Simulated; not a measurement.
**interstitial Li in Al: molecular dynamics**

Aim: see whether the interstitial stays in its void or moves on. The start is relaxed first. Runs: 300 steps of 1 fs at constant energy, with velocities drawn for 3000 K; 300 steps of 1 fs under a Nosé-Hoover thermostat at 2100 K. The host cell (fcc) has 32 atoms; the extra atom is the last.

Method: DFT PBEsol, plane waves, PAW, scalar-relativistic, no spin polarisation.

### 1 The structure to begin with

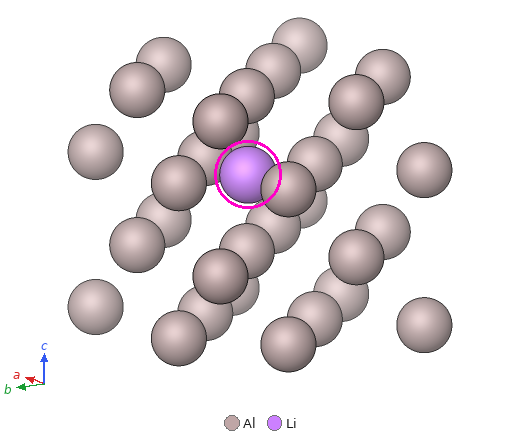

The starting structure, seen from a free direction (aluminium light grey, lithium purple). Each atom of the cell is drawn once, at one copy chosen for all pictures, so bonds across the cell's faces may be missing. Ringed: Li33.

Its coordinates follow in the input file.

### 2 Preparing the start

The input, input.yaml:

```yaml
crystal:
  lattice:
    - [8.1, 0.0, 0.0]
    - [0.0, 8.1, 0.0]
    - [0.0, 0.0, 8.1]
  atoms:
    - { symbol: Al, position: [0.5, 0.0, 0.0] }
    - { symbol: Al, position: [0.75, 0.25, 0.0] }
    - { symbol: Al, position: [0.75, 0.0, 0.25] }
    - { symbol: Al, position: [0.0, 0.0, 0.0] }
    - { symbol: Al, position: [0.25, 0.25, 0.0] }
    - { symbol: Al, position: [0.5, 0.5, 0.0] }
    - { symbol: Al, position: [0.75, 0.75, 0.0] }
    - { symbol: Al, position: [0.25, 0.0, 0.25] }
    - { symbol: Al, position: [0.5, 0.25, 0.25] }
    - { symbol: Al, position: [0.75, 0.5, 0.25] }
    - { symbol: Al, position: [0.5, 0.0, 0.5] }
    - { symbol: Al, position: [0.75, 0.25, 0.5] }
    - { symbol: Al, position: [0.75, 0.0, 0.75] }
    - { symbol: Al, position: [0.0, 0.5, 0.0] }
    - { symbol: Al, position: [0.25, 0.75, 0.0] }
    - { symbol: Al, position: [0.0, 0.25, 0.25] }
    - { symbol: Al, position: [0.25, 0.5, 0.25] }
    - { symbol: Al, position: [0.5, 0.75, 0.25] }
    - { symbol: Al, position: [0.0, 0.0, 0.5] }
    - { symbol: Al, position: [0.25, 0.25, 0.5] }
    - { symbol: Al, position: [0.5, 0.5, 0.5] }
    - { symbol: Al, position: [0.75, 0.75, 0.5] }
    - { symbol: Al, position: [0.25, 0.0, 0.75] }
    - { symbol: Al, position: [0.5, 0.25, 0.75] }
    - { symbol: Al, position: [0.75, 0.5, 0.75] }
    - { symbol: Al, position: [0.0, 0.75, 0.25] }
    - { symbol: Al, position: [0.0, 0.5, 0.5] }
    - { symbol: Al, position: [0.25, 0.75, 0.5] }
    - { symbol: Al, position: [0.0, 0.25, 0.75] }
    - { symbol: Al, position: [0.25, 0.5, 0.75] }
    - { symbol: Al, position: [0.5, 0.75, 0.75] }
    - { symbol: Al, position: [0.0, 0.75, 0.75] }
    - { symbol: Li, position: [0.2503533, 0.2451304, 0.2456439] }
basis:
  ecutwfc: 420.0
kpoints:
  mp_grid: { grid: [2, 2, 2] }
hamiltonian:
  xc: pbesol
scf:
  occupations: { method: fermi_dirac, width: 0.1 }
  lower_state_search: "off"
relax:
  f_tol: 0.08
  max_steps: 25
  adjacent_minimum: "off"
```

Started as:

```
$ dft run input.yaml --threads 2 --pin off --max-ram 5120MiB --backend cpu --events-out ev --progress --plain --runs-dir out
```

Output, cut to the lines that bear on the results:

```text
Warning: RAYON_NUM_THREADS=2 ignored (pool sized by the plan → 2); use --threads N
[...]
Pseudopotentials: kind: paw
Pseudopotential: Al, paw, valence charge 3, recommended cutoff 420 eV (normal), Al.paw
Pseudopotential: Li, paw, valence charge 3, recommended cutoff 420 eV (normal), Li.paw
Functional definition: PBEsol
[...]
Crystal: 33 atoms, lattice volume = 531.441 Å³
Basis set: ecut = 420 eV, 10395 PW (Γ), exchange–correlation on 120×120×120 points (8 copies of the dense FFT grid, shifted against one another)
Bands: 83, of which v1, the nominal top of the filled ones, is band 50 counted from 1 (49 counted from 0)
Symmetry: 1 space group operations
Space group: P1 (ITA 1), of the structure as read, at distance tolerance 8.1e-5 Å
[...]
relax step   1: F+E_penalty+E_count = -16984.78025278 eV  Δ(F+E_penalty+E_count) = +0.000e0 eV  max|allowed force component| = 2.969e0 eV/Å  Δτ_max = 0.0000 Å  (6 SCF iters, dr2 threshold 1.00e-4 eV, accepted)
[...]
relax step   2: F+E_penalty+E_count = -16986.04989198 eV  Δ(F+E_penalty+E_count) = -1.270e0 eV  max|allowed force component| = 1.640e0 eV/Å  Δτ_max = 0.1092 Å  (5 SCF iters, dr2 threshold 1.00e-4 eV, accepted)
[...]
relax step   3: F+E_penalty+E_count = -16986.83066691 eV  Δ(F+E_penalty+E_count) = -7.808e-1 eV  max|allowed force component| = 2.658e-1 eV/Å  Δτ_max = 0.1756 Å  (5 SCF iters, dr2 threshold 1.00e-4 eV, accepted)
[...]
SCF iter   3: F=—  HF=-16986.921784 eV  |F-HF|=—  |Δ(HF+E_count)|=   1.94e-2  Δρ=3.10e-4  dr2=8.76e-4  ethr=8.76e-5  ⟨swp⟩=2.0  Hψ=744  notcnv=0  defer=61
```

### 3 The log goes on: start relaxed

Output, continued:

```text
SCF iter   4: F=—  HF=-16986.921729 eV  |F-HF|=—  |Δ(HF+E_count)|=   5.53e-5  Δρ=5.76e-5  dr2=2.08e-5  ethr=8.85e-7  ⟨swp⟩=2.1  Hψ=996  notcnv=0  defer=61
SCF iter   5: F=—  HF=-16986.921988 eV  |F-HF|=—  |Δ(HF+E_count)|=   2.59e-4  Δρ=6.36e-6  dr2=2.67e-7  ethr=2.10e-8  ⟨swp⟩=2.1  Hψ=1076  notcnv=0  defer=64
SCF iter   6: F=-16986.921988 eV  HF=-16986.921988 eV  |F-HF|=2.10e-9  |Δ(HF+E_count)|=   7.80e-8  Δρ=1.19e-6  dr2=6.23e-9  ethr=1.01e-10  ⟨swp⟩=3.8  Hψ=1619  notcnv=0
SCF 4 converged in 6 iterations: F = -16986.921988 eV  dr2 = 6.23e-9
relax step   4: F+E_penalty+E_count = -16986.92198756 eV  Δ(F+E_penalty+E_count) = -9.132e-2 eV  max|allowed force component| = 9.454e-2 eV/Å  Δτ_max = 0.0897 Å  (6 SCF iters, accepted)
SCF iter   1: F=—  HF=-16986.945548 eV  |F-HF|=—  |Δ(HF+E_count)|=         —  Δρ=9.39e-4  dr2=2.18e-2  ethr=2.11e-4  ⟨swp⟩=2.9  Hψ=1432  notcnv=0  defer=70
preconditioner: auto → Kerker (q_TF=auto, 2.062 Å⁻¹)  [metal: Δε(μ)=0.049 eV  Ē_g=6.823 eV  σ=0.100 eV  W_gap=0.12  n_scr=80 (ndim 8)  ℏωp=15.9 eV  f_vac=0.000  D(μ)=15.12/eV (n_scr^D=92)]
SCF iter   2: F=—  HF=-16986.942586 eV  |F-HF|=—  |Δ(HF+E_count)|=   2.96e-3  Δρ=5.37e-4  dr2=5.66e-3  ethr=2.20e-5  ⟨swp⟩=1.0  Hψ=768  notcnv=0  defer=70
SCF iter   3: F=—  HF=-16986.941320 eV  |F-HF|=—  |Δ(HF+E_count)|=   1.27e-3  Δρ=6.94e-5  dr2=5.08e-5  ethr=5.72e-6  ⟨swp⟩=2.8  Hψ=943  notcnv=0  defer=70
SCF iter   4: F=—  HF=-16986.941594 eV  |F-HF|=—  |Δ(HF+E_count)|=   2.74e-4  Δρ=1.24e-5  dr2=1.32e-6  ethr=5.13e-8  ⟨swp⟩=2.4  Hψ=892  notcnv=0  defer=70
SCF iter   5: F=-16986.941594 eV  HF=-16986.941594 eV  |F-HF|=2.75e-8  |Δ(HF+E_count)|=   2.87e-7  Δρ=2.39e-6  dr2=4.80e-8  ethr=1.01e-10  ⟨swp⟩=4.0  Hψ=1847  notcnv=0
SCF 5 converged in 5 iterations: F = -16986.941594 eV  dr2 = 4.80e-8
relax step   5: F+E_penalty+E_count = -16986.94159362 eV  Δ(F+E_penalty+E_count) = -1.961e-2 eV  max|allowed force component| = 1.301e-2 eV/Å  Δτ_max = 0.0296 Å  (5 SCF iters, accepted)
SCF converged after 5 iterations
Free energy (F): -16986.941594 eV
Harris-Foulkes:  -16986.941594 eV  (|F-HF|=2.75e-8)
Internal energy: -16986.457662 eV  (E = F + TS)
E sigma→0 (E₀):  -16986.699628 eV
Entropy (-TS):   -0.483932 eV (-14.665 meV/atom)
Fermi energy:    7.607122 eV
--- Per-component energies (eV) ---
  E_band       = 264.739959
  E_kinetic    = 762.957822
  E_local      = 182.950274  (includes V_loc(G=0)·N_el)
  E_nonlocal   = 303.105154
  E_hartree    = 48.061206
  E_xc         = -1275.285176
  E_vxc        = -951.548647  (∫ρ·V_xc dr)
  E_paw        = -14571.952727  (= ΣΔE_a)
  E_vpaw       = -128.846195  (= ΣTr[D̂ρ^β])
  E_aug_tail   = -0.000068  (compensation charges beyond the density's cutoff)
  E_ewald      = -2436.906596
  E_core_change = 0.612449  (= ΣΔE_core)
  E_smearing   = -0.483932  (= −TS)
  E_closure    = 0.000000  (closes the sum)
  Σ components = -16986.941594   (vs F -16986.941594, Δ=0.00e0)
--- Forces (eV/Å), atoms counted from 1 ---
  atom   1  Al     0.01091505    -0.01009369    -0.01019529
  atom   2  Al     0.00013813    -0.00083267    -0.00708596
  atom   3  Al     0.00013635    -0.00690552    -0.00073397
  atom   4  Al    -0.01093837    -0.00998602    -0.01009035
  atom   5  Al     0.00004229    -0.00060569    -0.00964704
  atom   6  Al     0.00971651     0.01065475    -0.00881121
  atom   7  Al     0.00003928    -0.00052662     0.01027927
  atom   8  Al     0.00004393    -0.00938375    -0.00055433
  atom   9  Al     0.01138987    -0.00048695    -0.00043187
  atom  10  Al     0.00016142     0.01009851    -0.00091424
  atom  11  Al     0.00983440    -0.00882447     0.01066937
  atom  12  Al     0.00015974    -0.00101330     0.00993365
  atom  13  Al     0.00004009     0.01038719    -0.00047694
  atom  14  Al    -0.00977925     0.01058726    -0.00871367
  atom  15  Al     0.00006122    -0.00185472    -0.00725586
  atom  16  Al    -0.01164577    -0.00046982    -0.00041650
  atom  17  Al     0.00002642     0.01301418    -0.00033955
  atom  18  Al     0.00862204    -0.00198152    -0.00082818
  atom  19  Al    -0.00989254    -0.00872350     0.01059946
  atom  20  Al     0.00002675    -0.00039130     0.01287393
  atom  21  Al     0.00874531     0.00989178     0.00979118
  atom  22  Al     0.00002924    -0.00039503    -0.00832636
  atom  23  Al     0.00006005    -0.00704118    -0.00164950
  atom  24  Al     0.00858513    -0.00092441    -0.00177651
  atom  25  Al     0.00002881    -0.00820313    -0.00034498
  atom  26  Al    -0.00885743    -0.00200678    -0.00084187
  atom  27  Al    -0.00884532     0.00983319     0.00973102
  atom  28  Al     0.00007469    -0.00216675     0.01016349
  atom  29  Al    -0.00881931    -0.00094010    -0.00179803
  atom  30  Al     0.00007526     0.01028732    -0.00196187
  atom  31  Al    -0.00941409    -0.00047386    -0.00042392
  atom  32  Al     0.00925472    -0.00046303    -0.00041410
  atom  33  Li    -0.00001468    -0.00005843    -0.00000794
  max |Σ_I F_I| component: 1.97e-6 eV/Å
--- Relaxed structure (5 steps of the walk, 5 accepted, 0 SCFs on fresh bases) ---
  F+E_penalty+E_count = -16986.94159362 eV   max|allowed force component| = 1.301e-2 eV/Å
  atoms:
    - { symbol: Al, position: [0.4977027239924994, 0.0021015948966136627, 0.0021238222394307418] }
    - { symbol: Al, position: [0.7500538406064209, 0.24992815511754568, -0.012109428763746337] }
    - { symbol: Al, position: [0.7500537995130714, -0.012099111057085192, 0.24993585615168754] }
    - { symbol: Al, position: [0.002260527671150839, 0.002034641258501462, 0.0020568199424069343] }
    - { symbol: Al, position: [0.2499413628115827, 0.2508148922459385, -0.045543438588163496] }
    - { symbol: Al, position: [0.49860130441449496, 0.4983803970623159, 0.0012311791119971023] }
    - { symbol: Al, position: [0.7499829672135017, 0.7502370758643583, -0.004380474695750622] }
    - { symbol: Al, position: [0.24994120630045671, -0.045804921314331365, 0.2507297977386476] }
    - { symbol: Al, position: [0.5435711955867334, 0.25079545832199457, 0.25071032965739737] }
    - { symbol: Al, position: [0.7500547539493329, 0.5122584087695895, 0.24993062143065656] }
    - { symbol: Al, position: [0.49850924652192347, 0.0013010236852795084, 0.49830950048895745] }
    - { symbol: Al, position: [0.7500547029728203, 0.2499229261138805, 0.512251462305658] }
    - { symbol: Al, position: [0.7499828777593887, -0.004372117331620385, 0.7502126542393784] }
    - { symbol: Al, position: [0.0013666035086710314, 0.49844268350677984, 0.001169962170136321] }
    - { symbol: Al, position: [0.250005227122219, 0.7492524613032805, -0.012132099831445553] }
    - { symbol: Al, position: [-0.04323233050946976, 0.25079183161817725, 0.25070707395275693] }
    - { symbol: Al, position: [0.24994482860126735, 0.5411023627255835, 0.25068500113350467] }
    - { symbol: Al, position: [0.5122034903338653, 0.7492470343981682, 0.2499337797151985] }
    - { symbol: Al, position: [0.0014581625639797095, 0.0012392355461234683, 0.49837233984853824] }
    - { symbol: Al, position: [0.24994462126850578, 0.2507700919861616, 0.5413428196189982] }
    - { symbol: Al, position: [0.49933593967933826, 0.49912275325233424, 0.49914394161213443] }
    - { symbol: Al, position: [0.7499844720227824, 0.7502162418081849, 0.5044852887009107] }
    - { symbol: Al, position: [0.25000521877909776, -0.012117191824136543, 0.7493328853846916] }
    - { symbol: Al, position: [0.5121989525326542, 0.24992604828095868, 0.7493274197039452] }
    - { symbol: Al, position: [0.7499845606527046, 0.5044900020477232, 0.7501918159673805] }
    - { symbol: Al, position: [-0.012214739158169063, 0.7492460887831097, 0.249933415255982] }
    - { symbol: Al, position: [0.0006361785606797849, 0.4991798246066782, 0.4992009392356739] }
    - { symbol: Al, position: [0.2500055961750664, 0.7492406904194059, 0.512273019721656] }
    - { symbol: Al, position: [-0.012210235377146814, 0.24992565353122143, 0.7493265570289459] }
    - { symbol: Al, position: [0.25000561826246104, 0.5122755153190507, 0.7493211168484399] }
    - { symbol: Al, position: [0.5044358988939547, 0.750227847723467, 0.7502033666721378] }
    - { symbol: Al, position: [-0.004444210491191146, 0.750226169178596, 0.750201867762272] }
    - { symbol: Li, position: [0.2502289372653532, 0.24682663215615278, 0.2471646882395865] }
```

It took 21 s on 2 threads of AMD EPYC 9R14 (Zen 4), shared host; peak memory 1.1 GiB.

Relaxation path:

```csv
step,energy from step 1 (eV/cell),largest force component (eV/Å)
1,0.0000,2.9690
2,-1.2696,1.6395
3,-2.0504,0.2658
4,-2.1417,0.0945
5,-2.1613,0.0130
```

Step 1 is the start.

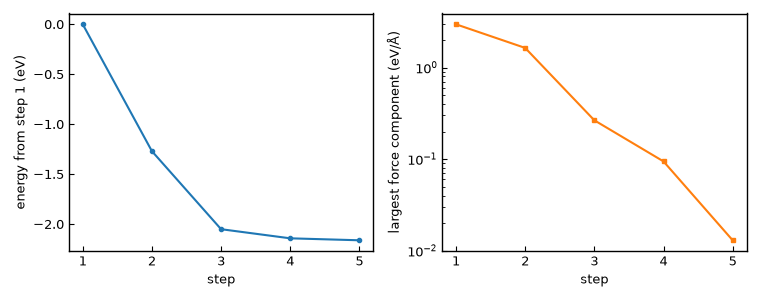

How energy and force went from step to step.

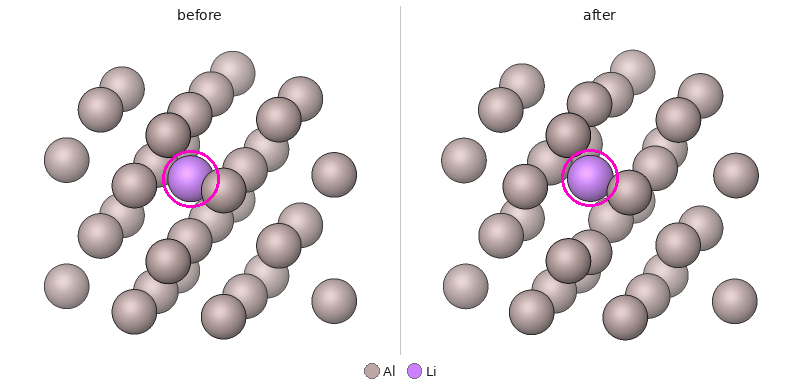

Before and after, at one scale. Each atom of the cell is drawn once, at one copy chosen for all pictures, so bonds across the cell's faces may be missing.

The largest move, 0.37 Å, is shared by several atoms, Al8 among them.

### 4 Run 1

300 steps of 1 fs at constant energy, with velocities drawn for 3000 K, from the relaxed start.

The input, input.yaml:

```yaml
crystal:
  lattice:
    - [8.1, 0.0, 0.0]
    - [0.0, 8.1, 0.0]
    - [0.0, 0.0, 8.1]
  atoms:
    - { symbol: Al, position: [0.49770272, 0.00210159, 0.00212382] }
    - { symbol: Al, position: [0.75005384, 0.24992816, -0.01210943] }
    - { symbol: Al, position: [0.7500538, -0.01209911, 0.24993586] }
    - { symbol: Al, position: [0.00226053, 0.00203464, 0.00205682] }
    - { symbol: Al, position: [0.24994136, 0.25081489, -0.04554344] }
    - { symbol: Al, position: [0.4986013, 0.4983804, 0.00123118] }
    - { symbol: Al, position: [0.74998297, 0.75023708, -0.00438047] }
    - { symbol: Al, position: [0.24994121, -0.04580492, 0.2507298] }
    - { symbol: Al, position: [0.5435712, 0.25079546, 0.25071033] }
    - { symbol: Al, position: [0.75005475, 0.51225841, 0.24993062] }
    - { symbol: Al, position: [0.49850925, 0.00130102, 0.4983095] }
    - { symbol: Al, position: [0.7500547, 0.24992293, 0.51225146] }
    - { symbol: Al, position: [0.74998288, -0.00437212, 0.75021265] }
    - { symbol: Al, position: [0.0013666, 0.49844268, 0.00116996] }
    - { symbol: Al, position: [0.25000523, 0.74925246, -0.0121321] }
    - { symbol: Al, position: [-0.04323233, 0.25079183, 0.25070707] }
    - { symbol: Al, position: [0.24994483, 0.54110236, 0.250685] }
    - { symbol: Al, position: [0.51220349, 0.74924703, 0.24993378] }
    - { symbol: Al, position: [0.00145816, 0.00123924, 0.49837234] }
    - { symbol: Al, position: [0.24994462, 0.25077009, 0.54134282] }
    - { symbol: Al, position: [0.49933594, 0.49912275, 0.49914394] }
    - { symbol: Al, position: [0.74998447, 0.75021624, 0.50448529] }
    - { symbol: Al, position: [0.25000522, -0.01211719, 0.74933289] }
    - { symbol: Al, position: [0.51219895, 0.24992605, 0.74932742] }
    - { symbol: Al, position: [0.74998456, 0.50449, 0.75019182] }
    - { symbol: Al, position: [-0.01221474, 0.74924609, 0.24993342] }
    - { symbol: Al, position: [0.00063618, 0.49917982, 0.49920094] }
    - { symbol: Al, position: [0.2500056, 0.74924069, 0.51227302] }
    - { symbol: Al, position: [-0.01221024, 0.24992565, 0.74932656] }
    - { symbol: Al, position: [0.25000562, 0.51227552, 0.74932112] }
    - { symbol: Al, position: [0.5044359, 0.75022785, 0.75020337] }
    - { symbol: Al, position: [-0.00444421, 0.75022617, 0.75020187] }
    - { symbol: Li, position: [0.25022894, 0.24682663, 0.24716469] }
basis:
  ecutwfc: 420.0
kpoints:
  mp_grid: { grid: [2, 2, 2] }
hamiltonian:
  xc: pbesol
scf:
  occupations: { method: fermi_dirac, width: 0.1 }
  lower_state_search: "off"
md:
  timestep: 1
  n_steps: 300
  ensemble: nve
  temperature: 3000.0
  initial_velocities: maxwell_boltzmann
  seed: 901404
```

Started as:

```
$ dft run input.yaml --threads 2 --pin off --max-ram 5120MiB --backend cpu --events-out ev --progress --plain --runs-dir out
```

Output, cut to the lines that bear on the results:

```text
Warning: md: disabling space-group detection — thermal motion breaks the input geometry's symmetry, so no spatial operation reduces the k-mesh or symmetrises the density; time reversal is kept, so that k and −k are solved as one point where they differ and the mesh holds both, and exact [...]
Warning: RAYON_NUM_THREADS=2 ignored (pool sized by the plan → 2); use --threads N
[...]
Pseudopotentials: kind: paw
Pseudopotential: Al, paw, valence charge 3, recommended cutoff 420 eV (normal), Al.paw
Pseudopotential: Li, paw, valence charge 3, recommended cutoff 420 eV (normal), Li.paw
[...]
md step    18: t =    18.00 fs  T =  1717.5 K  F+E_penalty+E_count = -16981.63373262 eV  E_kin = 7.104292 eV  conserved = -16974.52944042 eV  (3 SCF iters)
[...]
md step    27: t =    27.00 fs  T =  1118.9 K  F+E_penalty+E_count = -16979.15628475 eV  E_kin = 4.628287 eV  conserved = -16974.52799729 eV  (3 SCF iters)
[...]
md step    36: t =    36.00 fs  T =  1181.0 K  F+E_penalty+E_count = -16979.41533704 eV  E_kin = 4.884982 eV  conserved = -16974.53035519 eV  (2 SCF iters)
md step    37: t =    37.00 fs  T =  1205.9 K  F+E_penalty+E_count = -16979.51840205 eV  E_kin = 4.987897 eV  conserved = -16974.53050524 eV  (3 SCF iters)
```

### 5 More of the same log: dynamics from the start

Output, continued, cut to the lines that bear on the results:

```text
md step    38: t =    38.00 fs  T =  1231.2 K  F+E_penalty+E_count = -16979.62326265 eV  E_kin = 5.092657 eV  conserved = -16974.53060556 eV  (2 SCF iters)
[...]
md step    58: t =    58.00 fs  T =  1341.8 K  F+E_penalty+E_count = -16980.08084647 eV  E_kin = 5.550089 eV  conserved = -16974.53075770 eV  (3 SCF iters)
[...]
  atom   4  Al    -0.17105329    -1.01889897    -0.77163788
  atom   5  Al    -0.31656489     0.35440468    -0.38022597
  atom   6  Al    -0.33309510     1.29595345    -0.01901731
  atom   7  Al    -0.06886305    -1.28345413     0.44869545
  atom   8  Al    -0.43400109    -1.26223181    -0.21534941
[...]
--- MD trajectory: 300 steps, t = 0.0 → 300.0 fs ---
  final state: T = 1788.0 K   F+E_penalty+E_count = -16981.92691438 eV   E_kin = 7.395868 eV
  conserved energy: peak-to-peak 4.771e-3 eV (1.446e-4 eV/atom) over 300.0 fs
```

Run time: 16 min. Hardware: 2 threads of AMD EPYC 9R14 (Zen 4), shared host; peak memory 1.2 GiB.

(Continued in part 2 of 3.)
